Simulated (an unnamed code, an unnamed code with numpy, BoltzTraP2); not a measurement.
# Sr2TeS (invented, alpha-NaFeO2 type): |S| of holes against n = N_ionised, fitted and tested on a withheld row

System: Sr2TeS (invented, alpha-NaFeO2 type), 1 S, 1 Te and 2 Sr in the cell, space group R-3m. Cell as run: a = 7.650, b = 7.650, c = 7.650 Å, angles 33.2, 33.2, 33.2°, 4 atoms. From the study “What limits the mobility in Sr2TeS (invented, alpha-NaFeO2 type)”.

Method: DFT LDA, scalar-relativistic, plane waves, PAW (unnamed code). Settings shared by all rows: cutoff 420 eV. The relaxation-time mobilities include in-scattering, computed again from the inputs after a first pass without it. The continuum model cannot tell whether a carrier traps itself on a few atoms, as holes do in many halides and oxides. Two models stand side by side: the polaron model dresses the carrier and counts polar modes alone, while the relaxation-time model keeps the bare mass and adds acoustic and impurity scattering, so their mobilities need not agree. Hellwarth's formula also reads low where kT is well under the phonon energy, by about 3kT/2ħω. These are closed-form models on parabolic, isotropic bands, good for trends.

Parabolic valleys; elastic rates added, polar scattering with in-scattering (Rode's ladder).

Computed values, one withheld:

```tsv
n = N_ionised (cm⁻³)	|S| of holes (μV/K)
1.000e15	1072
1.000e16	875
1.000e17	679
1.000e18	490
1.000e19	?
1.000e20	135
```

Q: What |S| of holes should the row at n = N_ionised = 1.000e19 cm⁻³ hold? Fit a suitable law to the other rows.

**Law.** For a non-degenerate semiconductor the Seebeck coefficient moves by (k/e) ln 10 = 198 μV/K for each decade of carriers, a straight line in log10 n. Only rows with |S| over 200 μV/K (a picked bound, near the onset of degeneracy) and past any maximum of |S| are used. In symbols, S = c0 + c1 log10 n, with |S| of holes in μV/K.

**Fit.** Least squares on 4 rows: the means are 16.5 for log10 n and 779 for the value; the sums about the means are Sxx = 5 and Sxy = -971. So c1 = Sxy/Sxx = -194.2 and c0 = 779 − c1 × 16.5 = 3983.3.

```tsv
n = N_ionised (cm⁻³)	log10 n	computed	fit	computed − fit
1.000e15	15	1072	1070.3	1.7
1.000e16	16	875	876.1	-1.1
1.000e17	17	679	681.9	-2.9
1.000e18	18	490	487.7	2.3
```

The slope is -194 μV/K a decade, 98 % of the non-degenerate 198.

**Prediction.** At n = N_ionised = 1.000e19 cm⁻³, log10 n = 19, so the law predicts 293.5 μV/K. The computed value is 305 μV/K, 11.5 above the prediction (3.9 % of it). The row lies beyond the fitted rows, so this is an extrapolation. The miss is 5.5 times the rms residual of the fit, 2.1.

So the prediction fails: the law follows the fitted rows but not this one.

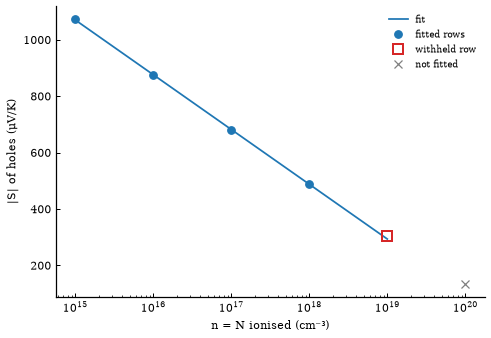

The rows, the fitted law and the withheld row.

Measured cost of this study's runs, whether or not they are used above (LDA, Sr2TeS, 4 atoms), all on 2 threads of Intel Xeon 6975P-C (Granite Rapids), shared host:

| program | run | k-mesh | cutoff | dense mesh | runs | wall time |
| --- | --- | --- | --- | --- | --- | --- |
| unnamed code | SCF | 6×6×6 | 420 eV | – | 1 | 1.8 s |
| unnamed code | cell relaxation | 6×6×6 | 420 eV | – | 1 | 8.9 s |
| unnamed code | cell relaxation | 9×9×9 | 420 eV | – | 2 | 19 to 24 s each |
| unnamed code | SCF, dense-mesh levels and bands, from a saved state | 9×9×9 | 420 eV | 18×18×18 | 1 | 25 s |
| unnamed code | SCF and states at listed k-points, from a saved state | 9×9×9 | 420 eV | – | 1 | 8.2 s |
| BoltzTraP2 | BoltzTraP2 interpolation and integration | – | – | 18×18×18 | 1 | 6.7 s |
| unnamed code | relaxation of atoms and states at listed k-points | 6×6×6 | 420 eV | – | 6 | 6 to 12 s each |
| unnamed code | DFPT phonons | 9×9×9 | 420 eV | – | 1 | 6.1 min |

[Launcher and loader lines and one remark on files are left out of these logs.]

[Logs are printed without paths, hosts, clocks, repeated set-up lines and the standing remarks that a program may print on its own settings, such as how far it seeks lower states.]

[Hosts, paths, dates, database ids (printed as entryN), source tags and the programs' standing remarks are cut or masked in the printed files.]
